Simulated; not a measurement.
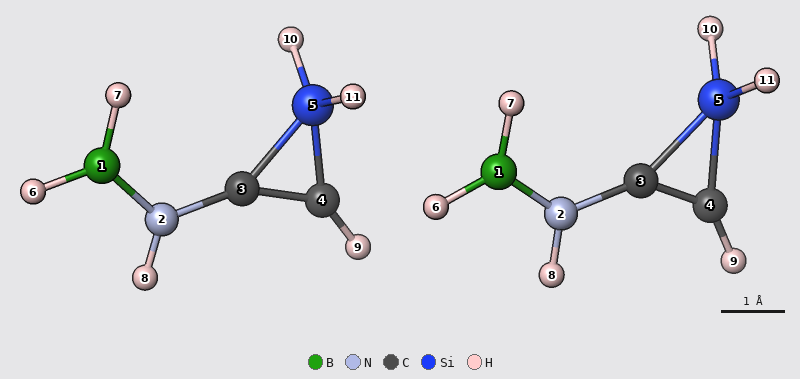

Two geometries of C2H6BNSi, drawn at one scale. One is the start of a relaxation, the other its converged end. A ball-and-stick model, seen from a free direction.

Computed with RKS PBE0-D4/STO-3G. (no spin polarisation; force threshold 0.015 eV/Å; at most 40 steps)

Which of the two is the end point?

The right one is the relaxed one. The run was meant to prepare an end point of a later path (torsion) calculation, from a guessed geometry; whether the relaxed structure still is that end point isn't judged here. The atom that moves furthest after the best rigid fit is H9 (0.46 Å). Largest moves by element: H 0.46 Å, C 0.21 Å, B 0.13 Å, Si 0.13 Å, N 0.11 Å. Near-neighbour distances that change, for instance: C4–Si5 1.653 → 1.801 Å, B1–N2 1.534 → 1.394 Å, C3–C4 1.414 → 1.336 Å, C3–Si5 1.749 → 1.796 Å. Bond angles that change, for instance: H10–Si5–H11 128.2° → 112.8°, N2–C3–C4 151.7° → 138.8°, C3–Si5–H10 111.7° → 120.6°. Over 7 geometry steps the energy falls by 146.1 kJ/mol. The largest force component goes from 5.2 to 0.013 eV/Å.

Limits of the set-up: STO-3G is a minimal basis, so the numbers are rough.

Cost: the PBE0-D4/STO-3G relaxation behind this (11 atoms in its input) took 17 s (wall time) on one thread of Intel Xeon Platinum 8488C (Sapphire Rapids). The command was `dft run input.yaml --threads 1 --pin off --max-ram 2048MiB --backend cpu --events-out ev --progress --plain --runs-dir out`. The host was shared, and the program was a development build.
